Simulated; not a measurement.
## C3H3FSi: molecular dynamics (part 1 of 3)

The run: molecular dynamics of C3H3FSi. Method and program: UKS BHLYP/6-31G.

It belongs to a series of runs on one base structure; here: dynamics from the start. Figures and captions count atoms from 1; the log counts them from 0 in places.

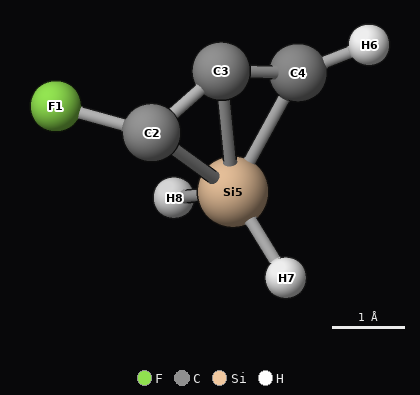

Fig. 1: The input geometry (ball-and-stick view, seen at a tilt; atoms are numbered from 1 in the order of the input).

Input file:
```yaml
crystal:
  periodic: [false, false, false]
  atoms:
    - { symbol: F, position_ang: [0.50994, -2.032915, 1.39344] }
    - { symbol: C, position_ang: [0.881663, -1.013057, 0.516358] }
    - { symbol: C, position_ang: [0.63936, 0.264762, 0.870985] }
    - { symbol: C, position_ang: [0.017719, 1.316095, 0.365597] }
    - { symbol: Si, position_ang: [-0.489094, -0.141041, -0.783777] }
    - { symbol: H, position_ang: [0.28489, 2.350261, 0.315374] }
    - { symbol: H, position_ang: [0.060017, -0.041448, -2.150149] }
    - { symbol: H, position_ang: [-1.812194, -0.759657, -0.583428] }
magnetization:
  spin_polarized: true
basis:
  gaussian: { orbitals: "6-31G" }
hamiltonian:
  xc: { name: BHLYP }
md:
  timestep: 0.5
  n_steps: 150
  ensemble: nvt_nose_hoover
  temperature: 500.0
  initial_velocities: maxwell_boltzmann
  seed: 546425
  temperature_schedule:
    - { n_steps: 37, end_temperature: 500.0 }
    - { n_steps: 113, end_temperature: 1500.0 }
```

Run on 1 thread of Arm Neoverse V1, 24 GiB of memory available, shared host.

Command:
```bash
dft run input.yaml --threads 1 --pin off --max-ram 2048MiB --backend cpu --events-out ev --progress --plain --runs-dir out
```

Log:
```
Engine: dft, aarch64-unknown-linux-gnu
Functional definition: BHLYP
  parameter a = 0.5
  exchange = (1 - a)*b88_x + a*exact_x
  correlation = lyp_c
748 factors; integrals over basis functions are off by at most 1.7e-4 eV
mean field evaluation 1: about -13740.1279 eV, gradient 2.0e1 eV
mean field evaluation 2: about -13740.7279 eV, gradient 1.8e1 eV
mean field evaluation 4: about -13742.2931 eV, gradient 1.8e0 eV
mean field evaluation 8: about -13742.3165 eV, gradient 3.9e-2 eV
mean field evaluation 16: about -13742.3166 eV, gradient 2.3e-5 eV
mean field -13742.31661663 eV, -505.0208207843 hartree, gradient 2.3e-5 eV, S^2 0.000000; 2 other end points of the search recorded, 0 dependent functions left out
the calculation of the forces begins
reference -13742.31676158 eV, -505.0208261113 hartree; 22, 22 occupied and 33, 33 virtual orbitals, 748 factors
md step     0: t =     0.00 fs  T =   500.0 K (target 500.0 K)  F+E_penalty+E_count = -13742.31661663 eV  E_kin = 0.387780 eV  conserved = -13741.92883663 eV  (52 SCF iters)
these checks for a lower state are left out or cut short: starts, cluster_reference, orbital_swaps, neighbouring_geometries, increment
748 factors; integrals over basis functions are off by at most 1.7e-4 eV
mean field -13742.31381694 eV, -505.0207178977 hartree, gradient 2.0e-5 eV, S^2 0.000000; 0 other end points of the search recorded, 0 dependent functions left out
the calculation of the forces begins
reference -13742.31396189 eV, -505.0207232246 hartree; 22, 22 occupied and 33, 33 virtual orbitals, 748 factors
md step     1: t =     0.50 fs  T =   496.4 K (target 500.0 K)  F+E_penalty+E_count = -13742.31381694 eV  E_kin = 0.385013 eV  conserved = -13741.92880374 eV  (35 SCF iters)
[... from here on the SCF iterations and repeated set-up lines of each step are left out, up to the last step ...]
md step     2: t =     1.00 fs  T =   486.4 K (target 500.0 K)  F+E_penalty+E_count = -13742.30597863 eV  E_kin = 0.377254 eV  conserved = -13741.92872436 eV  (35 SCF iters)
md step     3: t =     1.50 fs  T =   471.5 K (target 500.0 K)  F+E_penalty+E_count = -13742.29433625 eV  E_kin = 0.365712 eV  conserved = -13741.92862476 eV  (35 SCF iters)
md step     4: t =     2.00 fs  T =   453.8 K (target 500.0 K)  F+E_penalty+E_count = -13742.28045222 eV  E_kin = 0.351923 eV  conserved = -13741.92853215 eV  (35 SCF iters)
md step     5: t =     2.50 fs  T =   434.9 K (target 500.0 K)  F+E_penalty+E_count = -13742.26578637 eV  E_kin = 0.337325 eV  conserved = -13741.92846744 eV  (35 SCF iters)
md step     6: t =     3.00 fs  T =   416.4 K (target 500.0 K)  F+E_penalty+E_count = -13742.25135986 eV  E_kin = 0.322929 eV  conserved = -13741.92844176 eV  (35 SCF iters)
md step     7: t =     3.50 fs  T =   398.6 K (target 500.0 K)  F+E_penalty+E_count = -13742.23757660 eV  E_kin = 0.309140 eV  conserved = -13741.92845495 eV  (35 SCF iters)
md step     8: t =     4.00 fs  T =   381.4 K (target 500.0 K)  F+E_penalty+E_count = -13742.22422664 eV  E_kin = 0.295760 eV  conserved = -13741.92849596 eV  (35 SCF iters)
md step     9: t =     4.50 fs  T =   363.8 K (target 500.0 K)  F+E_penalty+E_count = -13742.21066507 eV  E_kin = 0.282163 eV  conserved = -13741.92854498 eV  (35 SCF iters)
md step    10: t =     5.00 fs  T =   345.1 K (target 500.0 K)  F+E_penalty+E_count = -13742.19612835 eV  E_kin = 0.267609 eV  conserved = -13741.92857835 eV  (36 SCF iters)
md step    11: t =     5.50 fs  T =   324.4 K (target 500.0 K)  F+E_penalty+E_count = -13742.18010704 eV  E_kin = 0.251609 eV  conserved = -13741.92857616 eV  (36 SCF iters)
md step    12: t =     6.00 fs  T =   302.0 K (target 500.0 K)  F+E_penalty+E_count = -13742.16265098 eV  E_kin = 0.234220 eV  conserved = -13741.92853158 eV  (36 SCF iters)
md step    13: t =     6.50 fs  T =   278.7 K (target 500.0 K)  F+E_penalty+E_count = -13742.14446647 eV  E_kin = 0.216136 eV  conserved = -13741.92845713 eV  (36 SCF iters)
md step    14: t =     7.00 fs  T =   255.9 K (target 500.0 K)  F+E_penalty+E_count = -13742.12671687 eV  E_kin = 0.198490 eV  conserved = -13741.92838123 eV  (36 SCF iters)
md step    15: t =     7.50 fs  T =   235.2 K (target 500.0 K)  F+E_penalty+E_count = -13742.11057529 eV  E_kin = 0.182423 eV  conserved = -13741.92833711 eV  (36 SCF iters)
md step    16: t =     8.00 fs  T =   217.4 K (target 500.0 K)  F+E_penalty+E_count = -13742.09672237 eV  E_kin = 0.168596 eV  conserved = -13741.92834353 eV  (36 SCF iters)
md step    17: t =     8.50 fs  T =   202.3 K (target 500.0 K)  F+E_penalty+E_count = -13742.08505979 eV  E_kin = 0.156917 eV  conserved = -13741.92839459 eV  (36 SCF iters)
md step    18: t =     9.00 fs  T =   189.1 K (target 500.0 K)  F+E_penalty+E_count = -13742.07479950 eV  E_kin = 0.146626 eV  conserved = -13741.92846299 eV  (36 SCF iters)
md step    19: t =     9.50 fs  T =   176.2 K (target 500.0 K)  F+E_penalty+E_count = -13742.06487857 eV  E_kin = 0.136691 eV  conserved = -13741.92851558 eV  (36 SCF iters)
md step    20: t =    10.00 fs  T =   162.9 K (target 500.0 K)  F+E_penalty+E_count = -13742.05447027 eV  E_kin = 0.126310 eV  conserved = -13741.92852928 eV  (36 SCF iters)
md step    21: t =    10.50 fs  T =   148.6 K (target 500.0 K)  F+E_penalty+E_count = -13742.04334411 eV  E_kin = 0.115254 eV  conserved = -13741.92849993 eV  (36 SCF iters)
md step    22: t =    11.00 fs  T =   134.0 K (target 500.0 K)  F+E_penalty+E_count = -13742.03194219 eV  E_kin = 0.103953 eV  conserved = -13741.92843989 eV  (35 SCF iters)
md step    23: t =    11.50 fs  T =   120.3 K (target 500.0 K)  F+E_penalty+E_count = -13742.02119515 eV  E_kin = 0.093317 eV  conserved = -13741.92837045 eV  (34 SCF iters)
md step    24: t =    12.00 fs  T =   108.8 K (target 500.0 K)  F+E_penalty+E_count = -13742.01219172 eV  E_kin = 0.084410 eV  conserved = -13741.92831343 eV  (34 SCF iters)
md step    25: t =    12.50 fs  T =   100.7 K (target 500.0 K)  F+E_penalty+E_count = -13742.00583232 eV  E_kin = 0.078119 eV  conserved = -13741.92828526 eV  (35 SCF iters)
md step    26: t =    13.00 fs  T =    96.6 K (target 500.0 K)  F+E_penalty+E_count = -13742.00256490 eV  E_kin = 0.074884 eV  conserved = -13741.92829368 eV  (34 SCF iters)
md step    27: t =    13.50 fs  T =    96.2 K (target 500.0 K)  F+E_penalty+E_count = -13742.00225947 eV  E_kin = 0.074578 eV  conserved = -13741.92833644 eV  (35 SCF iters)
md step    28: t =    14.00 fs  T =    98.7 K (target 500.0 K)  F+E_penalty+E_count = -13742.00424441 eV  E_kin = 0.076545 eV  conserved = -13741.92840147 eV  (56 SCF iters)
md step    29: t =    14.50 fs  T =   102.9 K (target 500.0 K)  F+E_penalty+E_count = -13742.00750157 eV  E_kin = 0.079786 eV  conserved = -13741.92846871 eV  (37 SCF iters)
md step    30: t =    15.00 fs  T =   107.4 K (target 500.0 K)  F+E_penalty+E_count = -13742.01098699 eV  E_kin = 0.083282 eV  conserved = -13741.92851445 eV  (35 SCF iters)
md step    31: t =    15.50 fs  T =   111.3 K (target 500.0 K)  F+E_penalty+E_count = -13742.01400131 eV  E_kin = 0.086353 eV  conserved = -13741.92851960 eV  (40 SCF iters)
md step    32: t =    16.00 fs  T =   114.7 K (target 500.0 K)  F+E_penalty+E_count = -13742.01648383 eV  E_kin = 0.088944 eV  conserved = -13741.92847882 eV  (40 SCF iters)
md step    33: t =    16.50 fs  T =   118.2 K (target 500.0 K)  F+E_penalty+E_count = -13742.01908475 eV  E_kin = 0.091690 eV  conserved = -13741.92840729 eV  (35 SCF iters)
md step    34: t =    17.00 fs  T =   123.4 K (target 500.0 K)  F+E_penalty+E_count = -13742.02292081 eV  E_kin = 0.095675 eV  conserved = -13741.92833797 eV  (35 SCF iters)
md step    35: t =    17.50 fs  T =   131.4 K (target 500.0 K)  F+E_penalty+E_count = -13742.02906336 eV  E_kin = 0.101936 eV  conserved = -13741.92830744 eV  (35 SCF iters)
md step    36: t =    18.00 fs  T =   143.0 K (target 500.0 K)  F+E_penalty+E_count = -13742.03798100 eV  E_kin = 0.110924 eV  conserved = -13741.92833581 eV  (35 SCF iters)
md step    37: t =    18.50 fs  T =   157.6 K (target 500.0 K)  F+E_penalty+E_count = -13742.04923487 eV  E_kin = 0.122212 eV  conserved = -13741.92841449 eV  (35 SCF iters)
md step    38: t =    19.00 fs  T =   173.6 K (target 504.4 K)  F+E_penalty+E_count = -13742.06160845 eV  E_kin = 0.134618 eV  conserved = -13741.92851057 eV  (37 SCF iters)
md step    39: t =    19.50 fs  T =   189.1 K (target 513.3 K)  F+E_penalty+E_count = -13742.07360579 eV  E_kin = 0.146685 eV  conserved = -13741.92858539 eV  (37 SCF iters)
md step    40: t =    20.00 fs  T =   202.8 K (target 522.1 K)  F+E_penalty+E_count = -13742.08404834 eV  E_kin = 0.157262 eV  conserved = -13741.92861285 eV  (37 SCF iters)
md step    41: t =    20.50 fs  T =   213.9 K (target 531.0 K)  F+E_penalty+E_count = -13742.09248514 eV  E_kin = 0.165901 eV  conserved = -13741.92858845 eV  (37 SCF iters)
md step    42: t =    21.00 fs  T =   223.0 K (target 539.8 K)  F+E_penalty+E_count = -13742.09927230 eV  E_kin = 0.172941 eV  conserved = -13741.92852703 eV  (37 SCF iters)
md step    43: t =    21.50 fs  T =   231.2 K (target 548.7 K)  F+E_penalty+E_count = -13742.10535200 eV  E_kin = 0.179298 eV  conserved = -13741.92845361 eV  (36 SCF iters)
md step    44: t =    22.00 fs  T =   239.9 K (target 557.5 K)  F+E_penalty+E_count = -13742.11186686 eV  E_kin = 0.186090 eV  conserved = -13741.92839351 eV  (37 SCF iters)
md step    45: t =    22.50 fs  T =   250.5 K (target 566.4 K)  F+E_penalty+E_count = -13742.11976041 eV  E_kin = 0.194244 eV  conserved = -13741.92836548 eV  (37 SCF iters)
md step    46: t =    23.00 fs  T =   263.3 K (target 575.2 K)  F+E_penalty+E_count = -13742.12947606 eV  E_kin = 0.204195 eV  conserved = -13741.92837829 eV  (37 SCF iters)
md step    47: t =    23.50 fs  T =   278.2 K (target 584.1 K)  F+E_penalty+E_count = -13742.14081715 eV  E_kin = 0.215754 eV  conserved = -13741.92842850 eV  (39 SCF iters)
md step    48: t =    24.00 fs  T =   294.2 K (target 592.9 K)  F+E_penalty+E_count = -13742.15299693 eV  E_kin = 0.228150 eV  conserved = -13741.92850236 eV  (40 SCF iters)
md step    49: t =    24.50 fs  T =   309.8 K (target 601.8 K)  F+E_penalty+E_count = -13742.16486365 eV  E_kin = 0.240254 eV  conserved = -13741.92857703 eV  (38 SCF iters)
md step    50: t =    25.00 fs  T =   323.5 K (target 610.6 K)  F+E_penalty+E_count = -13742.17525803 eV  E_kin = 0.250931 eV  conserved = -13741.92862801 eV  (39 SCF iters)
md step    51: t =    25.50 fs  T =   334.5 K (target 619.5 K)  F+E_penalty+E_count = -13742.18339666 eV  E_kin = 0.259413 eV  conserved = -13741.92863688 eV  (40 SCF iters)
md step    52: t =    26.00 fs  T =   342.4 K (target 628.3 K)  F+E_penalty+E_count = -13742.18914332 eV  E_kin = 0.265563 eV  conserved = -13741.92860343 eV  (53 SCF iters)
md step    53: t =    26.50 fs  T =   348.0 K (target 637.2 K)  F+E_penalty+E_count = -13742.19301449 eV  E_kin = 0.269874 eV  conserved = -13741.92854684 eV  (50 SCF iters)
md step    54: t =    27.00 fs  T =   352.2 K (target 646.0 K)  F+E_penalty+E_count = -13742.19587456 eV  E_kin = 0.273177 eV  conserved = -13741.92850040 eV  (53 SCF iters)
md step    55: t =    27.50 fs  T =   356.1 K (target 654.9 K)  F+E_penalty+E_count = -13742.19842586 eV  E_kin = 0.276141 eV  conserved = -13741.92849379 eV  (53 SCF iters)
md step    56: t =    28.00 fs  T =   359.5 K (target 663.7 K)  F+E_penalty+E_count = -13742.20075933 eV  E_kin = 0.278851 eV  conserved = -13741.92853557 eV  (51 SCF iters)
md step    57: t =    28.50 fs  T =   361.9 K (target 672.6 K)  F+E_penalty+E_count = -13742.20223025 eV  E_kin = 0.280680 eV  conserved = -13741.92860639 eV  (70 SCF iters)
md step    58: t =    29.00 fs  T =   361.8 K (target 681.4 K)  F+E_penalty+E_count = -13742.20174852 eV  E_kin = 0.280571 eV  conserved = -13741.92867073 eV  (53 SCF iters)
md step    59: t =    29.50 fs  T =   357.9 K (target 690.3 K)  F+E_penalty+E_count = -13742.19831971 eV  E_kin = 0.277558 eV  conserved = -13741.92869598 eV  (51 SCF iters)
md step    60: t =    30.00 fs  T =   349.8 K (target 699.1 K)  F+E_penalty+E_count = -13742.19154676 eV  E_kin = 0.271255 eV  conserved = -13741.92866792 eV  (48 SCF iters)
md step    61: t =    30.50 fs  T =   337.9 K (target 708.0 K)  F+E_penalty+E_count = -13742.18185843 eV  E_kin = 0.262077 eV  conserved = -13741.92859406 eV  (52 SCF iters)
md step    62: t =    31.00 fs  T =   323.8 K (target 716.8 K)  F+E_penalty+E_count = -13742.17040366 eV  E_kin = 0.251146 eV  conserved = -13741.92849704 eV  (52 SCF iters)
md step    63: t =    31.50 fs  T =   309.4 K (target 725.7 K)  F+E_penalty+E_count = -13742.15870362 eV  E_kin = 0.239955 eV  conserved = -13741.92840460 eV  (51 SCF iters)
md step    64: t =    32.00 fs  T =   296.5 K (target 734.5 K)  F+E_penalty+E_count = -13742.14821610 eV  E_kin = 0.229937 eV  conserved = -13741.92834071 eV  (55 SCF iters)
md step    65: t =    32.50 fs  T =   286.4 K (target 743.4 K)  F+E_penalty+E_count = -13742.13995311 eV  E_kin = 0.222092 eV  conserved = -13741.92832005 eV  (54 SCF iters)
md step    66: t =    33.00 fs  T =   279.5 K (target 752.2 K)  F+E_penalty+E_count = -13742.13424382 eV  E_kin = 0.216750 eV  conserved = -13741.92834538 eV  (53 SCF iters)
md step    67: t =    33.50 fs  T =   275.3 K (target 761.1 K)  F+E_penalty+E_count = -13742.13068792 eV  E_kin = 0.213525 eV  conserved = -13741.92840726 eV  (54 SCF iters)
md step    68: t =    34.00 fs  T =   272.7 K (target 769.9 K)  F+E_penalty+E_count = -13742.12830713 eV  E_kin = 0.211461 eV  conserved = -13741.92848571 eV  (53 SCF iters)
md step    69: t =    34.50 fs  T =   269.9 K (target 778.8 K)  F+E_penalty+E_count = -13742.12586697 eV  E_kin = 0.209351 eV  conserved = -13741.92855389 eV  (53 SCF iters)
md step    70: t =    35.00 fs  T =   265.8 K (target 787.6 K)  F+E_penalty+E_count = -13742.12230009 eV  E_kin = 0.206153 eV  conserved = -13741.92858605 eV  (57 SCF iters)
md step    71: t =    35.50 fs  T =   259.7 K (target 796.5 K)  F+E_penalty+E_count = -13742.11710656 eV  E_kin = 0.201379 eV  conserved = -13741.92856761 eV  (53 SCF iters)
md step    72: t =    36.00 fs  T =   251.8 K (target 805.3 K)  F+E_penalty+E_count = -13742.11057278 eV  E_kin = 0.195306 eV  conserved = -13741.92850430 eV  (54 SCF iters)
md step    73: t =    36.50 fs  T =   243.5 K (target 814.2 K)  F+E_penalty+E_count = -13742.10367383 eV  E_kin = 0.188880 eV  conserved = -13741.92842360 eV  (54 SCF iters)
md step    74: t =    37.00 fs  T =   236.3 K (target 823.0 K)  F+E_penalty+E_count = -13742.09764532 eV  E_kin = 0.183297 eV  conserved = -13741.92836462 eV  (54 SCF iters)
md step    75: t =    37.50 fs  T =   231.4 K (target 831.9 K)  F+E_penalty+E_count = -13742.09339067 eV  E_kin = 0.179435 eV  conserved = -13741.92835590 eV  (52 SCF iters)
md step    76: t =    38.00 fs  T =   228.8 K (target 840.7 K)  F+E_penalty+E_count = -13742.09103297 eV  E_kin = 0.177416 eV  conserved = -13741.92840183 eV  (53 SCF iters)
md step    77: t =    38.50 fs  T =   227.6 K (target 849.6 K)  F+E_penalty+E_count = -13742.08985420 eV  E_kin = 0.176550 eV  conserved = -13741.92847810 eV  (55 SCF iters)
md step    78: t =    39.00 fs  T =   226.5 K (target 858.4 K)  F+E_penalty+E_count = -13742.08866176 eV  E_kin = 0.175683 eV  conserved = -13741.92854694 eV  (52 SCF iters)
md step    79: t =    39.50 fs  T =   224.0 K (target 867.3 K)  F+E_penalty+E_count = -13742.08636418 eV  E_kin = 0.173753 eV  conserved = -13741.92857753 eV  (50 SCF iters)
md step    80: t =    40.00 fs  T =   219.5 K (target 876.1 K)  F+E_penalty+E_count = -13742.08245179 eV  E_kin = 0.170258 eV  conserved = -13741.92855890 eV  (52 SCF iters)
md step    81: t =    40.50 fs  T =   213.3 K (target 885.0 K)  F+E_penalty+E_count = -13742.07717910 eV  E_kin = 0.165439 eV  conserved = -13741.92850056 eV  (52 SCF iters)
md step    82: t =    41.00 fs  T =   206.5 K (target 893.8 K)  F+E_penalty+E_count = -13742.07142758 eV  E_kin = 0.160154 eV  conserved = -13741.92842515 eV  (50 SCF iters)
md step    83: t =    41.50 fs  T =   200.6 K (target 902.7 K)  F+E_penalty+E_count = -13742.06636084 eV  E_kin = 0.155540 eV  conserved = -13741.92835769 eV  (51 SCF iters)
md step    84: t =    42.00 fs  T =   196.8 K (target 911.5 K)  F+E_penalty+E_count = -13742.06302901 eV  E_kin = 0.152631 eV  conserved = -13741.92831827 eV  (62 SCF iters)
md step    85: t =    42.50 fs  T =   196.0 K (target 920.4 K)  F+E_penalty+E_count = -13742.06204611 eV  E_kin = 0.152034 eV  conserved = -13741.92831747 eV  (40 SCF iters)
md step    86: t =    43.00 fs  T =   198.3 K (target 929.2 K)  F+E_penalty+E_count = -13742.06341655 eV  E_kin = 0.153760 eV  conserved = -13741.92835478 eV  (43 SCF iters)
md step    87: t =    43.50 fs  T =   202.7 K (target 938.1 K)  F+E_penalty+E_count = -13742.06654245 eV  E_kin = 0.157229 eV  conserved = -13741.92841869 eV  (38 SCF iters)
```

Cost: the BHLYP/6-31G dynamics run behind this (8 atoms in its input) took 11 min of wall time on one thread of Arm Neoverse V1. The machine was shared, so the time is rough. The program was a development build.
